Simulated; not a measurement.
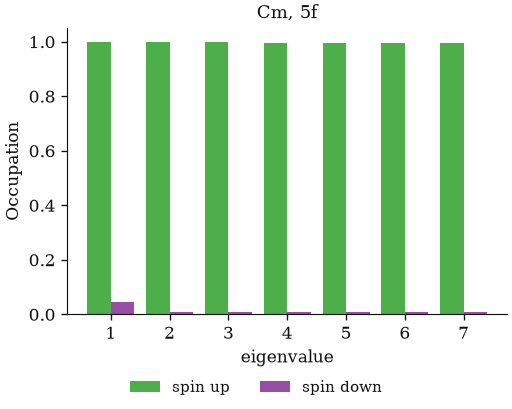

The picture comes from a calculation with the program.

Eigenvalues of the local occupation matrix of the f shell (Löwdin-orthogonalised atomic projectors).

This input was run:

```
crystal:
  lattice:
    - [3.6481182984, 0.0, 0.0]
    - [0.0, 3.6481182984, 0.0]
    - [0.0, 0.0, 3.6481182984]
  atoms:
    - { symbol: Cm, position: [0.0, 0.0, 0.0], spin: 0.5 }
    - { symbol: As, position: [0.5, 0.5, 0.5] }
basis:
  ecutwfc: 420
  ecutrho_ratio: 4
kpoints:
  mp_grid: { grid: [4, 4, 4] }
hamiltonian:
  xc: pbe
  hubbard: { sites: [{ species: Cm, l: f, u_eff: 4.0 }] }
scf:
  occupations: { method: gaussian, width: 0.05 }
output:
  forces: true
  stress: true
  eigenvalues: true
  populations: true
  hubbard: { sites: [{ species: Cm, l: f }] }
magnetization:
  spin_polarized: true
```

Q: What configuration do these occupations show?

A: Counting eigenvalues over 0.6 as filled, Cm has 7 filled f states (f⁷), 7 up and 0 down; the eigenvalues sum to 7.1. The small eigenvalues come from mixing with neighbours' orbitals.

The run may have settled in a state above the lowest, so this need not be the ground state. The structure was built from a prototype or by substitution, so it need not be a known phase. The k mesh is coarse for this system. Spin-orbit coupling is left out, which matters for Cm.

The PBE+U single point behind this (2 atoms in its input) took 7.9 s (wall time) on 2 threads (processor not recorded). The program was a development build.
